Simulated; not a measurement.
Molecular dynamics of BPH6O2 (part 1 of 3)

System: BPH6O2.
Method: RKS PBE/def2-SVP.

It belongs to a series of runs on one base structure; here: dynamics from the highest image of the converged band. Figures and captions count atoms from 1; the log counts them from 0 in places.

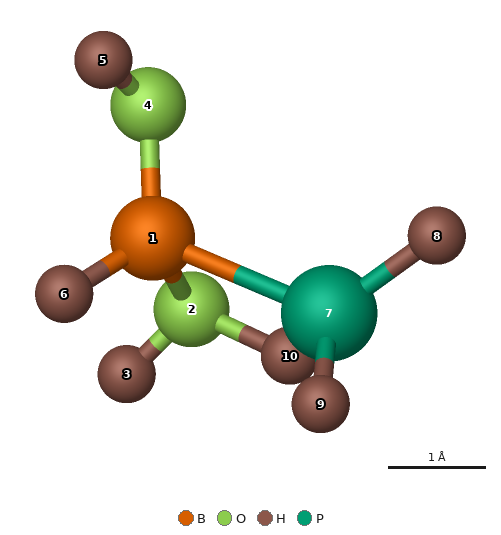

The structure as given in the input (ball-and-stick view, seen at a tilt; atoms are numbered from 1 in the order of the input). Bond lengths as drawn: B–H 1.23 Å, B–O 1.40 to 1.56 Å, B–P 2.16 Å, H–O 0.97 to 1.27 Å and H–P 1.43 Å.

**The input**
```yaml
crystal:
  periodic: [false, false, false]
  atoms:
    - { symbol: B, position_ang: [0.222742, 0.044019, 0.242213] }
    - { symbol: O, position_ang: [-0.294392, -0.194228, 1.694735] }
    - { symbol: H, position_ang: [-1.206979, -0.541412, 1.684325] }
    - { symbol: O, position_ang: [1.407306, -0.677013, 0.065251] }
    - { symbol: H, position_ang: [1.63308, -0.742336, -0.876874] }
    - { symbol: H, position_ang: [-0.686046, 4.9e-05, -0.589485] }
    - { symbol: P, position_ang: [0.417751, 2.123136, 0.776686] }
    - { symbol: H, position_ang: [1.66007, 2.821523, 0.870432] }
    - { symbol: H, position_ang: [-0.408401, 3.081606, 0.117563] }
    - { symbol: H, position_ang: [-0.221233, 1.051156, 1.914255] }
basis:
  gaussian: { orbitals: def2-SVP }
hamiltonian:
  xc: pbe
md:
  timestep: 0.5
  n_steps: 200
  ensemble: nve
  temperature: 100.0
  initial_velocities: maxwell_boltzmann
  seed: 6712
```

Machine: 2 threads of Arm Neoverse V2, 24 GiB of memory available, shared host.

Command:
```bash
dft run input.yaml --threads 2 --pin off --max-ram 3072MiB --backend cpu --events-out ev --progress --plain --runs-dir out
```

**Output**
```
Engine: dft, aarch64-unknown-linux-gnu
Functional definition: PBE
  parameter kappa = 0.804
  parameter beta = 0.06672455060314922
  exchange = pbe_x(kappa = kappa, mu = beta*pi^2/3)
  correlation = pbe_c(beta = beta)
995 factors; their error is unknown
mean field evaluation 1: about -14132.3252 eV, gradient 6.6e1 eV
mean field evaluation 2: about -14081.1349 eV, gradient 1.7e2 eV
mean field evaluation 4: about -14140.3771 eV, gradient 9.9e0 eV
mean field evaluation 8: about -14140.6448 eV, gradient 1.9e-1 eV
mean field evaluation 16: about -14140.6206 eV, gradient 8.6e-5 eV
mean field -14140.62059588 eV, -519.6582220416 hartree, gradient 1.7e-5 eV, S^2 0.000000; 0 other end points of the search recorded, 0 dependent functions left out
the calculation of the forces begins
reference -14140.62062775 eV, -519.6582232128 hartree; 21, 21 occupied and 69, 69 virtual orbitals, 995 factors
md step     0: t =     0.00 fs  T =   100.0 K  F+E_penalty+E_count = -14140.62059588 eV  E_kin = 0.103408 eV  conserved = -14140.51718788 eV  (28 SCF iters)
these checks for a lower state are left out or cut short: starts, cluster_reference, orbital_swaps, neighbouring_geometries, increment
995 factors; their error is unknown
mean field -14140.61972949 eV, -519.6581902026 hartree, gradient 1.2e-5 eV, S^2 0.000000; 0 other end points of the search recorded, 0 dependent functions left out
the calculation of the forces begins
reference -14140.61976135 eV, -519.6581913731 hartree; 21, 21 occupied and 69, 69 virtual orbitals, 995 factors
md step     1: t =     0.50 fs  T =    99.2 K  F+E_penalty+E_count = -14140.61972949 eV  E_kin = 0.102553 eV  conserved = -14140.51717609 eV  (30 SCF iters)
[... from here on the SCF iterations and repeated set-up lines of each step are left out, up to the last step ...]
md step     2: t =     1.00 fs  T =    96.6 K  F+E_penalty+E_count = -14140.61707430 eV  E_kin = 0.099927 eV  conserved = -14140.51714719 eV  (30 SCF iters)
md step     3: t =     1.50 fs  T =    92.8 K  F+E_penalty+E_count = -14140.61307554 eV  E_kin = 0.095966 eV  conserved = -14140.51710932 eV  (30 SCF iters)
md step     4: t =     2.00 fs  T =    88.2 K  F+E_penalty+E_count = -14140.60832002 eV  E_kin = 0.091247 eV  conserved = -14140.51707293 eV  (30 SCF iters)
md step     5: t =     2.50 fs  T =    83.5 K  F+E_penalty+E_count = -14140.60337531 eV  E_kin = 0.086329 eV  conserved = -14140.51704641 eV  (29 SCF iters)
md step     6: t =     3.00 fs  T =    78.9 K  F+E_penalty+E_count = -14140.59865802 eV  E_kin = 0.081625 eV  conserved = -14140.51703344 eV  (30 SCF iters)
md step     7: t =     3.50 fs  T =    74.8 K  F+E_penalty+E_count = -14140.59437658 eV  E_kin = 0.077344 eV  conserved = -14140.51703211 eV  (30 SCF iters)
md step     8: t =     4.00 fs  T =    71.1 K  F+E_penalty+E_count = -14140.59055863 eV  E_kin = 0.073522 eV  conserved = -14140.51703712 eV  (29 SCF iters)
md step     9: t =     4.50 fs  T =    67.8 K  F+E_penalty+E_count = -14140.58713252 eV  E_kin = 0.070090 eV  conserved = -14140.51704269 eV  (30 SCF iters)
md step    10: t =     5.00 fs  T =    64.8 K  F+E_penalty+E_count = -14140.58401642 eV  E_kin = 0.066971 eV  conserved = -14140.51704505 eV  (30 SCF iters)
md step    11: t =     5.50 fs  T =    62.0 K  F+E_penalty+E_count = -14140.58117693 eV  E_kin = 0.064134 eV  conserved = -14140.51704332 eV  (30 SCF iters)
md step    12: t =     6.00 fs  T =    59.6 K  F+E_penalty+E_count = -14140.57864287 eV  E_kin = 0.061604 eV  conserved = -14140.51703893 eV  (30 SCF iters)
md step    13: t =     6.50 fs  T =    57.5 K  F+E_penalty+E_count = -14140.57648357 eV  E_kin = 0.059449 eV  conserved = -14140.51703413 eV  (30 SCF iters)
md step    14: t =     7.00 fs  T =    55.8 K  F+E_penalty+E_count = -14140.57477410 eV  E_kin = 0.057744 eV  conserved = -14140.51703051 eV  (29 SCF iters)
md step    15: t =     7.50 fs  T =    54.7 K  F+E_penalty+E_count = -14140.57357075 eV  E_kin = 0.056543 eV  conserved = -14140.51702818 eV  (29 SCF iters)
md step    16: t =     8.00 fs  T =    54.0 K  F+E_penalty+E_count = -14140.57291078 eV  E_kin = 0.055885 eV  conserved = -14140.51702549 eV  (30 SCF iters)
md step    17: t =     8.50 fs  T =    54.0 K  F+E_penalty+E_count = -14140.57283767 eV  E_kin = 0.055817 eV  conserved = -14140.51702032 eV  (30 SCF iters)
md step    18: t =     9.00 fs  T =    54.6 K  F+E_penalty+E_count = -14140.57343588 eV  E_kin = 0.056425 eV  conserved = -14140.51701118 eV  (29 SCF iters)
md step    19: t =     9.50 fs  T =    55.9 K  F+E_penalty+E_count = -14140.57485209 eV  E_kin = 0.057853 eV  conserved = -14140.51699904 eV  (30 SCF iters)
md step    20: t =    10.00 fs  T =    58.3 K  F+E_penalty+E_count = -14140.57727799 eV  E_kin = 0.060290 eV  conserved = -14140.51698791 eV  (30 SCF iters)
md step    21: t =    10.50 fs  T =    61.8 K  F+E_penalty+E_count = -14140.58088666 eV  E_kin = 0.063903 eV  conserved = -14140.51698386 eV  (30 SCF iters)
md step    22: t =    11.00 fs  T =    66.5 K  F+E_penalty+E_count = -14140.58574008 eV  E_kin = 0.068748 eV  conserved = -14140.51699196 eV  (30 SCF iters)
md step    23: t =    11.50 fs  T =    72.2 K  F+E_penalty+E_count = -14140.59171061 eV  E_kin = 0.074697 eV  conserved = -14140.51701363 eV  (29 SCF iters)
md step    24: t =    12.00 fs  T =    78.7 K  F+E_penalty+E_count = -14140.59846067 eV  E_kin = 0.081416 eV  conserved = -14140.51704505 eV  (29 SCF iters)
md step    25: t =    12.50 fs  T =    85.5 K  F+E_penalty+E_count = -14140.60550332 eV  E_kin = 0.088425 eV  conserved = -14140.51707838 eV  (30 SCF iters)
md step    26: t =    13.00 fs  T =    92.1 K  F+E_penalty+E_count = -14140.61232572 eV  E_kin = 0.095221 eV  conserved = -14140.51710466 eV  (29 SCF iters)
md step    27: t =    13.50 fs  T =    98.1 K  F+E_penalty+E_count = -14140.61852739 eV  E_kin = 0.101409 eV  conserved = -14140.51711791 eV  (29 SCF iters)
md step    28: t =    14.00 fs  T =   103.3 K  F+E_penalty+E_count = -14140.62391618 eV  E_kin = 0.106799 eV  conserved = -14140.51711693 eV  (29 SCF iters)
md step    29: t =    14.50 fs  T =   107.8 K  F+E_penalty+E_count = -14140.62852883 eV  E_kin = 0.111423 eV  conserved = -14140.51710543 eV  (29 SCF iters)
md step    30: t =    15.00 fs  T =   111.7 K  F+E_penalty+E_count = -14140.63257459 eV  E_kin = 0.115484 eV  conserved = -14140.51709033 eV  (29 SCF iters)
md step    31: t =    15.50 fs  T =   115.3 K  F+E_penalty+E_count = -14140.63632919 eV  E_kin = 0.119250 eV  conserved = -14140.51707904 eV  (29 SCF iters)
md step    32: t =    16.00 fs  T =   118.9 K  F+E_penalty+E_count = -14140.64002154 eV  E_kin = 0.122945 eV  conserved = -14140.51707637 eV  (28 SCF iters)
md step    33: t =    16.50 fs  T =   122.5 K  F+E_penalty+E_count = -14140.64375767 eV  E_kin = 0.126675 eV  conserved = -14140.51708310 eV  (29 SCF iters)
md step    34: t =    17.00 fs  T =   126.1 K  F+E_penalty+E_count = -14140.64751046 eV  E_kin = 0.130416 eV  conserved = -14140.51709476 eV  (29 SCF iters)
md step    35: t =    17.50 fs  T =   129.7 K  F+E_penalty+E_count = -14140.65118627 eV  E_kin = 0.134083 eV  conserved = -14140.51710321 eV  (29 SCF iters)
md step    36: t =    18.00 fs  T =   133.1 K  F+E_penalty+E_count = -14140.65474695 eV  E_kin = 0.137647 eV  conserved = -14140.51709979 eV  (29 SCF iters)
md step    37: t =    18.50 fs  T =   136.6 K  F+E_penalty+E_count = -14140.65833736 eV  E_kin = 0.141258 eV  conserved = -14140.51707925 eV  (28 SCF iters)
md step    38: t =    19.00 fs  T =   140.5 K  F+E_penalty+E_count = -14140.66235325 eV  E_kin = 0.145309 eV  conserved = -14140.51704446 eV  (28 SCF iters)
md step    39: t =    19.50 fs  T =   145.4 K  F+E_penalty+E_count = -14140.66738998 eV  E_kin = 0.150383 eV  conserved = -14140.51700676 eV  (27 SCF iters)
md step    40: t =    20.00 fs  T =   151.9 K  F+E_penalty+E_count = -14140.67406424 eV  E_kin = 0.157082 eV  conserved = -14140.51698254 eV  (27 SCF iters)
md step    41: t =    20.50 fs  T =   160.3 K  F+E_penalty+E_count = -14140.68276682 eV  E_kin = 0.165781 eV  conserved = -14140.51698546 eV  (27 SCF iters)
md step    42: t =    21.00 fs  T =   170.6 K  F+E_penalty+E_count = -14140.69346154 eV  E_kin = 0.176443 eV  conserved = -14140.51701881 eV  (28 SCF iters)
md step    43: t =    21.50 fs  T =   182.4 K  F+E_penalty+E_count = -14140.70564189 eV  E_kin = 0.188569 eV  conserved = -14140.51707303 eV  (27 SCF iters)
md step    44: t =    22.00 fs  T =   194.7 K  F+E_penalty+E_count = -14140.71848333 eV  E_kin = 0.201354 eV  conserved = -14140.51712917 eV  (28 SCF iters)
md step    45: t =    22.50 fs  T =   206.9 K  F+E_penalty+E_count = -14140.73113147 eV  E_kin = 0.213963 eV  conserved = -14140.51716853 eV  (27 SCF iters)
md step    46: t =    23.00 fs  T =   218.4 K  F+E_penalty+E_count = -14140.74299319 eV  E_kin = 0.225814 eV  conserved = -14140.51717963 eV  (28 SCF iters)
md step    47: t =    23.50 fs  T =   228.9 K  F+E_penalty+E_count = -14140.75391312 eV  E_kin = 0.236751 eV  conserved = -14140.51716234 eV  (28 SCF iters)
md step    48: t =    24.00 fs  T =   238.9 K  F+E_penalty+E_count = -14140.76417769 eV  E_kin = 0.247052 eV  conserved = -14140.51712596 eV  (27 SCF iters)
md step    49: t =    24.50 fs  T =   248.8 K  F+E_penalty+E_count = -14140.77437094 eV  E_kin = 0.257286 eV  conserved = -14140.51708471 eV  (28 SCF iters)
md step    50: t =    25.00 fs  T =   259.3 K  F+E_penalty+E_count = -14140.78515195 eV  E_kin = 0.268099 eV  conserved = -14140.51705271 eV  (28 SCF iters)
md step    51: t =    25.50 fs  T =   270.8 K  F+E_penalty+E_count = -14140.79703194 eV  E_kin = 0.279992 eV  conserved = -14140.51704033 eV  (27 SCF iters)
md step    52: t =    26.00 fs  T =   283.5 K  F+E_penalty+E_count = -14140.81020821 eV  E_kin = 0.293155 eV  conserved = -14140.51705303 eV  (28 SCF iters)
md step    53: t =    26.50 fs  T =   297.3 K  F+E_penalty+E_count = -14140.82447967 eV  E_kin = 0.307389 eV  conserved = -14140.51709050 eV  (27 SCF iters)
md step    54: t =    27.00 fs  T =   311.5 K  F+E_penalty+E_count = -14140.83924969 eV  E_kin = 0.322101 eV  conserved = -14140.51714852 eV  (27 SCF iters)
md step    55: t =    27.50 fs  T =   325.3 K  F+E_penalty+E_count = -14140.85360415 eV  E_kin = 0.336386 eV  conserved = -14140.51721807 eV  (28 SCF iters)
md step    56: t =    28.00 fs  T =   337.7 K  F+E_penalty+E_count = -14140.86646415 eV  E_kin = 0.349179 eV  conserved = -14140.51728541 eV  (27 SCF iters)
md step    57: t =    28.50 fs  T =   347.6 K  F+E_penalty+E_count = -14140.87681364 eV  E_kin = 0.359482 eV  conserved = -14140.51733197 eV  (27 SCF iters)
md step    58: t =    29.00 fs  T =   354.6 K  F+E_penalty+E_count = -14140.88399529 eV  E_kin = 0.366658 eV  conserved = -14140.51733718 eV  (27 SCF iters)
md step    59: t =    29.50 fs  T =   358.5 K  F+E_penalty+E_count = -14140.88802078 eV  E_kin = 0.370733 eV  conserved = -14140.51728748 eV  (28 SCF iters)
md step    60: t =    30.00 fs  T =   360.3 K  F+E_penalty+E_count = -14140.88975810 eV  E_kin = 0.372570 eV  conserved = -14140.51718859 eV  (28 SCF iters)
md step    61: t =    30.50 fs  T =   361.4 K  F+E_penalty+E_count = -14140.89081213 eV  E_kin = 0.373739 eV  conserved = -14140.51707330 eV  (27 SCF iters)
md step    62: t =    31.00 fs  T =   363.6 K  F+E_penalty+E_count = -14140.89299979 eV  E_kin = 0.376007 eV  conserved = -14140.51699281 eV  (28 SCF iters)
md step    63: t =    31.50 fs  T =   368.0 K  F+E_penalty+E_count = -14140.89757343 eV  E_kin = 0.380585 eV  conserved = -14140.51698836 eV  (27 SCF iters)
md step    64: t =    32.00 fs  T =   374.8 K  F+E_penalty+E_count = -14140.90461007 eV  E_kin = 0.387548 eV  conserved = -14140.51706250 eV  (28 SCF iters)
md step    65: t =    32.50 fs  T =   382.8 K  F+E_penalty+E_count = -14140.91297505 eV  E_kin = 0.395799 eV  conserved = -14140.51717633 eV  (27 SCF iters)
md step    66: t =    33.00 fs  T =   390.3 K  F+E_penalty+E_count = -14140.92091110 eV  E_kin = 0.403638 eV  conserved = -14140.51727351 eV  (28 SCF iters)
md step    67: t =    33.50 fs  T =   396.1 K  F+E_penalty+E_count = -14140.92689666 eV  E_kin = 0.409584 eV  conserved = -14140.51731260 eV  (27 SCF iters)
md step    68: t =    34.00 fs  T =   399.4 K  F+E_penalty+E_count = -14140.93029402 eV  E_kin = 0.413011 eV  conserved = -14140.51728343 eV  (28 SCF iters)
md step    69: t =    34.50 fs  T =   400.7 K  F+E_penalty+E_count = -14140.93152579 eV  E_kin = 0.414322 eV  conserved = -14140.51720391 eV  (27 SCF iters)
md step    70: t =    35.00 fs  T =   401.0 K  F+E_penalty+E_count = -14140.93181795 eV  E_kin = 0.414713 eV  conserved = -14140.51710501 eV  (28 SCF iters)
md step    71: t =    35.50 fs  T =   402.0 K  F+E_penalty+E_count = -14140.93271939 eV  E_kin = 0.415701 eV  conserved = -14140.51701852 eV  (27 SCF iters)
md step    72: t =    36.00 fs  T =   404.8 K  F+E_penalty+E_count = -14140.93559848 eV  E_kin = 0.418629 eV  conserved = -14140.51696906 eV  (28 SCF iters)
md step    73: t =    36.50 fs  T =   410.3 K  F+E_penalty+E_count = -14140.94124376 eV  E_kin = 0.424272 eV  conserved = -14140.51697144 eV  (26 SCF iters)
md step    74: t =    37.00 fs  T =   418.3 K  F+E_penalty+E_count = -14140.94962583 eV  E_kin = 0.432597 eV  conserved = -14140.51702885 eV  (28 SCF iters)
md step    75: t =    37.50 fs  T =   428.1 K  F+E_penalty+E_count = -14140.95985722 eV  E_kin = 0.442728 eV  conserved = -14140.51712932 eV  (27 SCF iters)
md step    76: t =    38.00 fs  T =   438.2 K  F+E_penalty+E_count = -14140.97039486 eV  E_kin = 0.453150 eV  conserved = -14140.51724457 eV  (27 SCF iters)
md step    77: t =    38.50 fs  T =   446.9 K  F+E_penalty+E_count = -14140.97950519 eV  E_kin = 0.462173 eV  conserved = -14140.51733173 eV  (27 SCF iters)
md step    78: t =    39.00 fs  T =   453.1 K  F+E_penalty+E_count = -14140.98593122 eV  E_kin = 0.468583 eV  conserved = -14140.51734839 eV  (26 SCF iters)
md step    79: t =    39.50 fs  T =   456.7 K  F+E_penalty+E_count = -14140.98952605 eV  E_kin = 0.472248 eV  conserved = -14140.51727763 eV  (28 SCF iters)
md step    80: t =    40.00 fs  T =   458.7 K  F+E_penalty+E_count = -14140.99147221 eV  E_kin = 0.474322 eV  conserved = -14140.51715069 eV  (29 SCF iters)
md step    81: t =    40.50 fs  T =   461.0 K  F+E_penalty+E_count = -14140.99377100 eV  E_kin = 0.476730 eV  conserved = -14140.51704147 eV  (27 SCF iters)
md step    82: t =    41.00 fs  T =   465.2 K  F+E_penalty+E_count = -14140.99810534 eV  E_kin = 0.481080 eV  conserved = -14140.51702497 eV  (28 SCF iters)
md step    83: t =    41.50 fs  T =   471.5 K  F+E_penalty+E_count = -14141.00472112 eV  E_kin = 0.487599 eV  conserved = -14140.51712188 eV  (27 SCF iters)
md step    84: t =    42.00 fs  T =   478.5 K  F+E_penalty+E_count = -14141.01212539 eV  E_kin = 0.494844 eV  conserved = -14140.51728090 eV  (29 SCF iters)
md step    85: t =    42.50 fs  T =   483.9 K  F+E_penalty+E_count = -14141.01785388 eV  E_kin = 0.500438 eV  conserved = -14140.51741592 eV  (29 SCF iters)
md step    86: t =    43.00 fs  T =   485.8 K  F+E_penalty+E_count = -14141.01977554 eV  E_kin = 0.502314 eV  conserved = -14140.51746182 eV  (29 SCF iters)
md step    87: t =    43.50 fs  T =   483.2 K  F+E_penalty+E_count = -14141.01710762 eV  E_kin = 0.499703 eV  conserved = -14140.51740472 eV  (29 SCF iters)
md step    88: t =    44.00 fs  T =   477.1 K  F+E_penalty+E_count = -14141.01066664 eV  E_kin = 0.493391 eV  conserved = -14140.51727526 eV  (28 SCF iters)
md step    89: t =    44.50 fs  T =   469.3 K  F+E_penalty+E_count = -14141.00242433 eV  E_kin = 0.485300 eV  conserved = -14140.51712422 eV  (28 SCF iters)
md step    90: t =    45.00 fs  T =   462.0 K  F+E_penalty+E_count = -14140.99472823 eV  E_kin = 0.477729 eV  conserved = -14140.51699952 eV  (29 SCF iters)
md step    91: t =    45.50 fs  T =   457.0 K  F+E_penalty+E_count = -14140.98953717 eV  E_kin = 0.472602 eV  conserved = -14140.51693479 eV  (28 SCF iters)
md step    92: t =    46.00 fs  T =   455.4 K  F+E_penalty+E_count = -14140.98787580 eV  E_kin = 0.470931 eV  conserved = -14140.51694479 eV  (29 SCF iters)
md step    93: t =    46.50 fs  T =   457.0 K  F+E_penalty+E_count = -14140.98959704 eV  E_kin = 0.472574 eV  conserved = -14140.51702324 eV  (28 SCF iters)
md step    94: t =    47.00 fs  T =   460.6 K  F+E_penalty+E_count = -14140.99348994 eV  E_kin = 0.476348 eV  conserved = -14140.51714213 eV  (28 SCF iters)
md step    95: t =    47.50 fs  T =   464.7 K  F+E_penalty+E_count = -14140.99774004 eV  E_kin = 0.480486 eV  conserved = -14140.51725376 eV  (27 SCF iters)
md step    96: t =    48.00 fs  T =   467.5 K  F+E_penalty+E_count = -14141.00068709 eV  E_kin = 0.483384 eV  conserved = -14140.51730323 eV  (28 SCF iters)
md step    97: t =    48.50 fs  T =   468.5 K  F+E_penalty+E_count = -14141.00167309 eV  E_kin = 0.484421 eV  conserved = -14140.51725236 eV  (27 SCF iters)
md step    98: t =    49.00 fs  T =   468.5 K  F+E_penalty+E_count = -14141.00159240 eV  E_kin = 0.484481 eV  conserved = -14140.51711094 eV  (28 SCF iters)
md step    99: t =    49.50 fs  T =   469.7 K  F+E_penalty+E_count = -14141.00269657 eV  E_kin = 0.485749 eV  conserved = -14140.51694796 eV  (29 SCF iters)
md step   100: t =    50.00 fs  T =   474.5 K  F+E_penalty+E_count = -14141.00751500 eV  E_kin = 0.490654 eV  conserved = -14140.51686071 eV  (28 SCF iters)
md step   101: t =    50.50 fs  T =   484.0 K  F+E_penalty+E_count = -14141.01738411 eV  E_kin = 0.500474 eV  conserved = -14140.51690996 eV  (29 SCF iters)
md step   102: t =    51.00 fs  T =   497.5 K  F+E_penalty+E_count = -14141.03154233 eV  E_kin = 0.514469 eV  conserved = -14140.51707327 eV  (27 SCF iters)
md step   103: t =    51.50 fs  T =   512.7 K  F+E_penalty+E_count = -14141.04746225 eV  E_kin = 0.530200 eV  conserved = -14140.51726246 eV  (28 SCF iters)
md step   104: t =    52.00 fs  T =   526.8 K  F+E_penalty+E_count = -14141.06217678 eV  E_kin = 0.544791 eV  conserved = -14140.51738607 eV  (28 SCF iters)
md step   105: t =    52.50 fs  T =   537.9 K  F+E_penalty+E_count = -14141.07368127 eV  E_kin = 0.556280 eV  conserved = -14140.51740176 eV  (28 SCF iters)
md step   106: t =    53.00 fs  T =   545.7 K  F+E_penalty+E_count = -14141.08161866 eV  E_kin = 0.564293 eV  conserved = -14140.51732560 eV  (28 SCF iters)
```

Timing: the PBE/def2-SVP dynamics run behind this (10 atoms in its input) took 4.1 min of wall time on 2 threads of Arm Neoverse V2. The machine was shared, so the time is rough. The program was a development build.
